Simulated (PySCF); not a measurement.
# C₃H₅BF₂S: core binding energies at several levels of theory, part 2 of 4

PySCF 2.14.0. Atoms count from 0. The steps go on from the part before.

### Step 5. Core-electron binding energies: PBE0, X2C

What the job is given:

```
{"job": {"kind": "xps", "xc": "PBE0"}, "charge": 0, "multiplicity": 1}
F      1.109288    -1.802999     0.742573
B      1.600143    -0.686862     0.220293
F      2.850712    -0.721892    -0.205917
C      0.730753     0.596158     0.088401
C     -0.672745     0.547703     0.704463
C     -1.340504    -0.211355    -0.448464
S      0.018449     0.240169    -1.609479
H      1.280931     1.545514     0.143861
H     -1.088305     1.562349     0.786299
H     -0.739846     0.062090     1.690659
H     -1.378475    -1.299927    -0.297990
H     -2.327525     0.148312    -0.769636
```

Level: delta-SCF UKS PBE0, pcX-2 on the ionised atom, pcseg-1 elsewhere, spin-free X2C.

Standard output:

```text
ground state, core basis on atom 0 (F), 158 functions
  cycle   1  E = -740.77435574  |g| = 5.87e-01
  cycle   2  E = -740.72819563  |g| = 8.42e-01
  cycle   3  E = -740.83187710  |g| = 4.68e-02
  cycle   4  E = -740.83224648  |g| = 2.68e-02
  cycle   5  E = -740.83240180  |g| = 5.91e-03
  cycle   6  E = -740.83240874  |g| = 1.79e-03
  cycle   7  E = -740.83240973  |g| = 3.13e-04
  E(ground) = -740.83158628 Eh
hole in F 1s of atom 0
  cycle   1  E = -714.49214239  |g| = 2.60e+00
  cycle   2  E = -714.60557041  |g| = 1.97e+00
  cycle   3  E = -715.34744652  |g| = 3.11e-01
  cycle   4  E = -715.35359255  |g| = 2.52e-01
  cycle   5  E = -715.38587242  |g| = 2.39e-02
  cycle   6  E = -715.38608440  |g| = 1.37e-02
  cycle   7  E = -715.38617860  |g| = 1.51e-03
  cycle   8  E = -715.38618062  |g| = 9.13e-04
  cycle   9  E = -715.38618028  |g| = 2.88e-04
  E(ion) = -715.38554488 Eh   <S^2> = 0.7549   hole on atom = 1.000   binding energy = 692.422 eV
ground state, core basis on atom 1 (B), 158 functions
  cycle   1  E = -740.78446248  |g| = 9.05e-02
  cycle   2  E = -740.78346891  |g| = 1.13e-01
  cycle   3  E = -740.78544087  |g| = 1.02e-02
  cycle   4  E = -740.78545304  |g| = 4.82e-03
  cycle   5  E = -740.78545930  |g| = 5.36e-04
  cycle   6  E = -740.78545913  |g| = 9.71e-05
  E(ground) = -740.78529332 Eh
hole in B 1s of atom 1
  cycle   1  E = -733.09189204  |g| = 1.18e+00
  cycle   2  E = -731.81954887  |g| = 1.74e+00
  cycle   3  E = -733.28523860  |g| = 5.31e-01
  cycle   4  E = -733.44187972  |g| = 2.55e-01
  cycle   5  E = -733.47913438  |g| = 9.09e-02
  cycle   6  E = -733.48326542  |g| = 2.83e-02
  cycle   7  E = -733.48371093  |g| = 9.30e-03
  cycle   8  E = -733.48388831  |g| = 7.89e-03
  cycle   9  E = -733.48405250  |g| = 5.58e-03
  cycle  10  E = -733.48427459  |g| = 5.06e-03
  cycle  11  E = -733.48432436  |g| = 3.90e-03
  cycle  12  E = -733.48433369  |g| = 1.87e-03
  cycle  13  E = -733.48433548  |g| = 6.28e-04
  cycle  14  E = -733.48433586  |g| = 1.98e-04
  E(ion) = -733.48423094 Eh   <S^2> = 0.9025   hole on atom = 1.000   binding energy = 198.672 eV
ground state, core basis on atom 3 (C), 158 functions
  cycle   1  E = -740.78398149  |g| = 6.38e-02
  cycle   2  E = -740.78379868  |g| = 4.21e-02
  cycle   3  E = -740.78402129  |g| = 2.61e-02
  cycle   4  E = -740.78416162  |g| = 2.08e-03
  cycle   5  E = -740.78416390  |g| = 4.12e-04
  E(ground) = -740.78389516 Eh
hole in C 1s of atom 3
  cycle   1  E = -729.52357474  |g| = 1.52e+00
  cycle   2  E = -728.75860584  |g| = 1.89e+00
  cycle   3  E = -730.03639006  |g| = 3.59e-01
  cycle   4  E = -730.08561106  |g| = 1.50e-01
  cycle   5  E = -730.09522082  |g| = 4.22e-02
  cycle   6  E = -730.09584798  |g| = 8.78e-03
  cycle   7  E = -730.09589624  |g| = 3.16e-03
  cycle   8  E = -730.09590752  |g| = 1.43e-03
  cycle   9  E = -730.09591136  |g| = 6.46e-04
  cycle  10  E = -730.09591159  |g| = 3.79e-04
  E(ion) = -730.09564580 Eh   <S^2> = 0.7696   hole on atom = 1.000   binding energy = 290.842 eV
ground state, core basis on atom 4 (C), 158 functions
  cycle   1  E = -740.78311981  |g| = 5.99e-02
  cycle   2  E = -740.78308643  |g| = 2.22e-02
  cycle   3  E = -740.78310515  |g| = 1.99e-02
  cycle   4  E = -740.78320433  |g| = 2.07e-03
  cycle   5  E = -740.78320687  |g| = 2.61e-04
  E(ground) = -740.78282428 Eh
hole in C 1s of atom 4
  cycle   1  E = -729.53268053  |g| = 1.52e+00
  cycle   2  E = -729.06464477  |g| = 1.69e+00
  cycle   3  E = -730.05728206  |g| = 2.74e-01
  cycle   4  E = -730.08604782  |g| = 8.82e-02
  cycle   5  E = -730.08936095  |g| = 3.57e-02
  cycle   6  E = -730.08991234  |g| = 4.84e-03
  cycle   7  E = -730.08992774  |g| = 2.52e-03
  cycle   8  E = -730.08993346  |g| = 1.25e-03
  cycle   9  E = -730.08993456  |g| = 5.90e-04
  cycle  10  E = -730.08993505  |g| = 1.52e-04
  E(ion) = -730.08957974 Eh   <S^2> = 0.7642   hole on atom = 1.000   binding energy = 290.978 eV
ground state, core basis on atom 5 (C), 158 functions
  cycle   1  E = -740.78347537  |g| = 5.95e-02
  cycle   2  E = -740.78344366  |g| = 2.14e-02
  cycle   3  E = -740.78345511  |g| = 2.01e-02
  cycle   4  E = -740.78355347  |g| = 1.54e-03
  cycle   5  E = -740.78355449  |g| = 2.81e-04
  E(ground) = -740.78324747 Eh
hole in C 1s of atom 5
  cycle   1  E = -729.51692313  |g| = 1.52e+00
  cycle   2  E = -728.85808960  |g| = 1.82e+00
  cycle   3  E = -730.03944602  |g| = 3.16e-01
  cycle   4  E = -730.08092792  |g| = 9.61e-02
  cycle   5  E = -730.08584065  |g| = 2.78e-02
  cycle   6  E = -730.08620892  |g| = 8.86e-03
  cycle   7  E = -730.08624664  |g| = 3.21e-03
  cycle   8  E = -730.08625623  |g| = 1.54e-03
  cycle   9  E = -730.08626057  |g| = 7.46e-04
  cycle  10  E = -730.08626023  |g| = 3.22e-04
  E(ion) = -730.08591731 Eh   <S^2> = 0.7690   hole on atom = 1.000   binding energy = 291.089 eV
ground state, core basis on atom 6 (S), 169 functions
  cycle   1  E = -740.91929104  |g| = 2.78e-01
  cycle   2  E = -740.91932959  |g| = 3.85e-02
  cycle   3  E = -740.91925022  |g| = 3.59e-02
  cycle   4  E = -740.91952844  |g| = 6.60e-03
  cycle   5  E = -740.91953949  |g| = 1.33e-03
  cycle   6  E = -740.91954002  |g| = 1.75e-04
  E(ground) = -740.91919946 Eh
hole in S 1s of atom 6
  cycle   1  E = -648.77227931  |g| = 5.13e+00
  cycle   2  E = -649.13306795  |g| = 2.11e+00
  cycle   3  E = -649.54869123  |g| = 9.17e-01
  cycle   4  E = -649.92626369  |g| = 3.21e-01
  cycle   5  E = -649.97824869  |g| = 1.05e-01
  cycle   6  E = -649.98321068  |g| = 2.21e-02
  cycle   7  E = -649.98335683  |g| = 1.08e-02
  cycle   8  E = -649.98339518  |g| = 1.24e-03
  cycle   9  E = -649.98339535  |g| = 4.50e-04
  E(ion) = -649.98301887 Eh   <S^2> = 0.7520   hole on atom = 1.000   binding energy = 2474.500 eV
hole in S 2p of atom 6
  cycle   1  E = -734.26520946  |g| = 1.52e+00
  cycle   2  E = -734.21641130  |g| = 1.22e+00
  cycle   3  E = -734.65739229  |g| = 2.77e-01
  cycle   4  E = -734.69438328  |g| = 1.17e-01
  cycle   5  E = -734.70074191  |g| = 3.74e-02
  cycle   6  E = -734.70139066  |g| = 6.42e-03
  cycle   7  E = -734.70140384  |g| = 1.52e-03
  cycle   8  E = -734.70140419  |g| = 4.11e-04
  E(ion) = -734.70101931 Eh   <S^2> = 0.7522   hole on atom = 1.001   binding energy = 169.205 eV
  2p3/2 = 168.934 eV   2p1/2 = 170.165 eV
```

Wall time 69 s (1 thread of Arm Neoverse V1, shared host); peak memory 0.65 GiB.

The holes in one table. −ε is the ground-state orbital energy:

```
     hole  stands for               environment  ΔSCF (eV; 2p as the shell's mean)  −ε (eV)   ⟨S²⟩
F1s on F0      F0, F2      fluorine bonded to B                             692.42    675.0  0.755
B1s on B1          B1    boron bonded to C, 2 F                  198.67 (doubtful)    187.3  0.903
C1s on C3          C3  sp3 CH bonded to B and S                             290.84    279.4  0.770
C1s on C4          C4         sp3 CH2 in a ring                             290.98    279.2  0.764
C1s on C5          C5       sp3 CH2 bonded to S                             291.09    279.6  0.769
S1s on S6          S6            sulfide sulfur                            2474.50   2430.1  0.752
S2p on S6          S6            sulfide sulfur                             169.34    161.8  0.752
```

Each hole run stands for the others of its class of like atoms.

Doubtful: the ion did not converge, its hole moved, or its ⟨S²⟩ is well above 0.75.

With the spin-orbit splitting: S6 2p3/2 168.93, 2p1/2 170.16 eV. The table gives each 2p level as the mean over the whole 2p shell (two parts 2p3/2, one part 2p1/2), which differs a little from the single hole in the log.

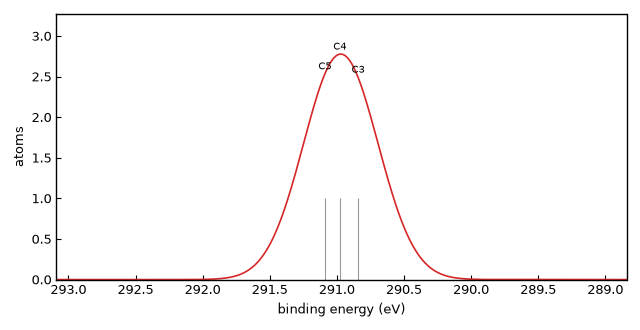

The C1s photoelectron lines, weighted by the number of atoms. Lines are broadened to a width of 0.60 eV (Gaussian).

### Step 6. Core holes by ΔSCF: PBE, X2C

Settings changed since step 5:

```diff
@@ -1,2 +1,2 @@
-{"job": {"kind": "xps", "xc": "PBE0"}, "charge": 0, "multiplicity": 1}
+{"job": {"kind": "xps", "xc": "PBE"}, "charge": 0, "multiplicity": 1}
 F      1.109288    -1.802999     0.742573
```

With the program's defaults for keys left out, this is: delta-SCF UKS PBE, pcX-2 on the ionised atom, pcseg-1 elsewhere, spin-free X2C.

Standard output:

```text
ground state, core basis on atom 0 (F), 158 functions
  cycle   1  E = -740.71008615  |g| = 6.53e-01
  cycle   2  E = -740.54128114  |g| = 1.23e+00
  cycle   3  E = -740.78387776  |g| = 1.04e-01
  cycle   4  E = -740.78629947  |g| = 4.67e-02
  cycle   5  E = -740.78670499  |g| = 1.26e-02
  cycle   6  E = -740.78672837  |g| = 5.71e-03
  cycle   7  E = -740.78673589  |g| = 7.52e-04
  cycle   8  E = -740.78673629  |g| = 2.60e-04
  E(ground) = -740.78569816 Eh
hole in F 1s of atom 0
  cycle   1  E = -714.45378426  |g| = 2.61e+00
  cycle   2  E = -713.79442947  |g| = 2.46e+00
  cycle   3  E = -715.05335690  |g| = 6.94e-01
  cycle   4  E = -714.96118563  |g| = 7.55e-01
  cycle   5  E = -715.33897707  |g| = 1.62e-01
  cycle   6  E = -715.34560495  |g| = 1.47e-01
  cycle   7  E = -715.35366653  |g| = 1.97e-02
  cycle   8  E = -715.35384613  |g| = 8.63e-03
  cycle   9  E = -715.35389104  |g| = 2.24e-03
  cycle  10  E = -715.35389327  |g| = 3.55e-04
  E(ion) = -715.35311847 Eh   <S^2> = 0.7539   hole on atom = 1.000   binding energy = 692.056 eV
ground state, core basis on atom 1 (B), 158 functions
  cycle   1  E = -740.73876295  |g| = 9.71e-02
  cycle   2  E = -740.73604372  |g| = 1.52e-01
  cycle   3  E = -740.73971537  |g| = 2.09e-02
  cycle   4  E = -740.73976105  |g| = 1.20e-02
  cycle   5  E = -740.73978993  |g| = 1.72e-03
  cycle   6  E = -740.73979379  |g| = 3.35e-04
  E(ground) = -740.73959271 Eh
hole in B 1s of atom 1
  cycle   1  E = -733.06526182  |g| = 1.19e+00
  cycle   2  E = -731.17327181  |g| = 2.11e+00
  cycle   3  E = -733.23189357  |g| = 5.65e-01
  cycle   4  E = -733.06863137  |g| = 7.27e-01
  cycle   5  E = -733.44778798  |g| = 1.82e-01
  cycle   6  E = -733.46196557  |g| = 1.14e-01
  cycle   7  E = -733.46629935  |g| = 3.77e-02
  cycle   8  E = -733.46700109  |g| = 1.79e-02
  cycle   9  E = -733.46723302  |g| = 5.89e-03
  cycle  10  E = -733.46726239  |g| = 4.15e-03
  cycle  11  E = -733.46727334  |g| = 2.25e-03
  cycle  12  E = -733.46727648  |g| = 8.94e-04
  cycle  13  E = -733.46727634  |g| = 4.16e-04
  E(ion) = -733.46715818 Eh   <S^2> = 0.8534   hole on atom = 1.000   binding energy = 197.893 eV
ground state, core basis on atom 3 (C), 158 functions
  cycle   1  E = -740.73811080  |g| = 7.93e-02
  cycle   2  E = -740.73730859  |g| = 7.05e-02
  cycle   3  E = -740.73786145  |g| = 4.84e-02
  cycle   4  E = -740.73836758  |g| = 7.19e-03
  cycle   5  E = -740.73838148  |g| = 1.45e-03
  cycle   6  E = -740.73838334  |g| = 2.55e-04
  E(ground) = -740.73808859 Eh
hole in C 1s of atom 3
  cycle   1  E = -729.49299816  |g| = 1.53e+00
  cycle   2  E = -727.90752012  |g| = 2.37e+00
  cycle   3  E = -729.94975686  |g| = 4.97e-01
  cycle   4  E = -730.01811737  |g| = 3.23e-01
  cycle   5  E = -730.06263063  |g| = 9.23e-02
  cycle   6  E = -730.06565839  |g| = 2.22e-02
  cycle   7  E = -730.06591530  |g| = 6.53e-03
  cycle   8  E = -730.06593720  |g| = 1.90e-03
  cycle   9  E = -730.06593963  |g| = 9.21e-04
  cycle  10  E = -730.06594041  |g| = 3.95e-04
  E(ion) = -730.06566324 Eh   <S^2> = 0.7651   hole on atom = 1.000   binding energy = 290.411 eV
ground state, core basis on atom 4 (C), 158 functions
  cycle   1  E = -740.73753239  |g| = 7.40e-02
  cycle   2  E = -740.73736603  |g| = 3.31e-02
  cycle   3  E = -740.73726293  |g| = 3.83e-02
  cycle   4  E = -740.73762560  |g| = 4.74e-03
  cycle   5  E = -740.73762883  |g| = 7.31e-04
  cycle   6  E = -740.73763029  |g| = 2.08e-04
  E(ground) = -740.73719177 Eh
hole in C 1s of atom 4
  cycle   1  E = -729.50148015  |g| = 1.53e+00
  cycle   2  E = -728.26496796  |g| = 2.19e+00
  cycle   3  E = -729.97789308  |g| = 4.14e-01
  cycle   4  E = -730.00629753  |g| = 3.19e-01
  cycle   5  E = -730.05688725  |g| = 7.95e-02
  cycle   6  E = -730.05959047  |g| = 1.50e-02
  cycle   7  E = -730.05969643  |g| = 6.97e-03
  cycle   8  E = -730.05971777  |g| = 2.50e-03
  cycle   9  E = -730.05971990  |g| = 6.61e-04
  cycle  10  E = -730.05971997  |g| = 2.96e-04
  E(ion) = -730.05932065 Eh   <S^2> = 0.7614   hole on atom = 1.000   binding energy = 290.560 eV
ground state, core basis on atom 5 (C), 158 functions
  cycle   1  E = -740.73787182  |g| = 7.37e-02
  cycle   2  E = -740.73766762  |g| = 3.46e-02
  cycle   3  E = -740.73749771  |g| = 4.28e-02
  cycle   4  E = -740.73796862  |g| = 3.85e-03
  cycle   5  E = -740.73797090  |g| = 8.70e-04
  cycle   6  E = -740.73797368  |g| = 2.28e-04
  E(ground) = -740.73763963 Eh
hole in C 1s of atom 5
  cycle   1  E = -729.48605396  |g| = 1.53e+00
  cycle   2  E = -728.09990861  |g| = 2.26e+00
  cycle   3  E = -729.96737865  |g| = 4.27e-01
  cycle   4  E = -730.03067726  |g| = 2.07e-01
  cycle   5  E = -730.05324678  |g| = 7.19e-02
  cycle   6  E = -730.05544471  |g| = 2.42e-02
  cycle   7  E = -730.05565978  |g| = 6.21e-03
  cycle   8  E = -730.05567690  |g| = 1.91e-03
  cycle   9  E = -730.05567897  |g| = 7.88e-04
  cycle  10  E = -730.05567816  |g| = 3.30e-04
  E(ion) = -730.05530043 Eh   <S^2> = 0.7646   hole on atom = 1.000   binding energy = 290.681 eV
ground state, core basis on atom 6 (S), 169 functions
  cycle   1  E = -740.87505790  |g| = 3.55e-01
  cycle   2  E = -740.87497533  |g| = 5.63e-02
  cycle   3  E = -740.87440753  |g| = 6.56e-02
  cycle   4  E = -740.87532973  |g| = 1.64e-02
  cycle   5  E = -740.87539969  |g| = 4.48e-03
  cycle   6  E = -740.87540320  |g| = 7.48e-04
  cycle   7  E = -740.87540449  |g| = 2.90e-04
  E(ground) = -740.87501816 Eh
hole in S 1s of atom 6
  cycle   1  E = -648.77018683  |g| = 5.17e+00
  cycle   2  E = -648.29083306  |g| = 2.66e+00
  cycle   3  E = -647.40485700  |g| = 1.96e+00
  cycle   4  E = -649.85964972  |g| = 4.62e-01
  cycle   5  E = -649.92682267  |g| = 3.59e-01
  cycle   6  E = -649.98399679  |g| = 1.16e-01
  cycle   7  E = -649.98812976  |g| = 4.88e-02
  cycle   8  E = -649.98899362  |g| = 1.00e-02
  cycle   9  E = -649.98903199  |g| = 3.41e-03
  cycle  10  E = -649.98903609  |g| = 1.58e-03
  cycle  11  E = -649.98903655  |g| = 3.33e-04
  E(ion) = -649.98860759 Eh   <S^2> = 0.7514   hole on atom = 1.000   binding energy = 2473.145 eV
hole in S 2p of atom 6
  cycle   1  E = -734.23464446  |g| = 1.54e+00
  cycle   2  E = -733.66545533  |g| = 1.63e+00
  cycle   3  E = -734.50999693  |g| = 5.23e-01
  cycle   4  E = -734.64738611  |g| = 2.22e-01
  cycle   5  E = -734.66713721  |g| = 1.07e-01
  cycle   6  E = -734.67271728  |g| = 2.06e-02
  cycle   7  E = -734.67287298  |g| = 6.34e-03
  cycle   8  E = -734.67288593  |g| = 1.75e-03
  cycle   9  E = -734.67288556  |g| = 7.60e-04
  cycle  10  E = -734.67288760  |g| = 1.86e-04
  E(ion) = -734.67244833 Eh   <S^2> = 0.7513   hole on atom = 1.001   binding energy = 168.781 eV
  2p3/2 = 168.539 eV   2p1/2 = 169.786 eV
```

It took 34 s on 1 thread of Arm Neoverse V1, shared host; peak memory 0.64 GiB.

The holes in one table. −ε is the ground-state orbital energy:

```
     hole  stands for               environment  ΔSCF (eV; 2p as the shell's mean)  −ε (eV)   ⟨S²⟩
F1s on F0      F0, F2      fluorine bonded to B                             692.06    660.9  0.754
B1s on B1          B1    boron bonded to C, 2 F                  197.89 (doubtful)    179.5  0.853
C1s on C3          C3  sp3 CH bonded to B and S                             290.41    270.1  0.765
C1s on C4          C4         sp3 CH2 in a ring                             290.56    269.9  0.761
C1s on C5          C5       sp3 CH2 bonded to S                             290.68    270.3  0.765
S1s on S6          S6            sulfide sulfur                            2473.15   2403.3  0.751
S2p on S6          S6            sulfide sulfur                             168.95    155.1  0.751
```

Each hole run stands for the others of its class of like atoms.

Doubtful: the ion did not converge, its hole moved, or its ⟨S²⟩ is well above 0.75.

With the spin-orbit splitting: S6 2p3/2 168.54, 2p1/2 169.79 eV. The table gives each 2p level as the mean over the whole 2p shell (two parts 2p3/2, one part 2p1/2), which differs a little from the single hole in the log.

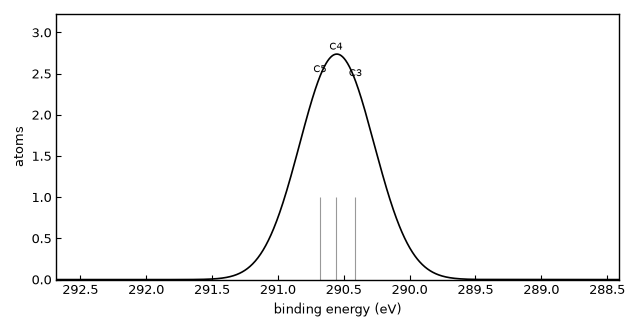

The C1s photoelectron lines, weighted by the number of atoms. Lines are broadened to a width of 0.60 eV (Gaussian).

(Part 2 of 4 ends here.)
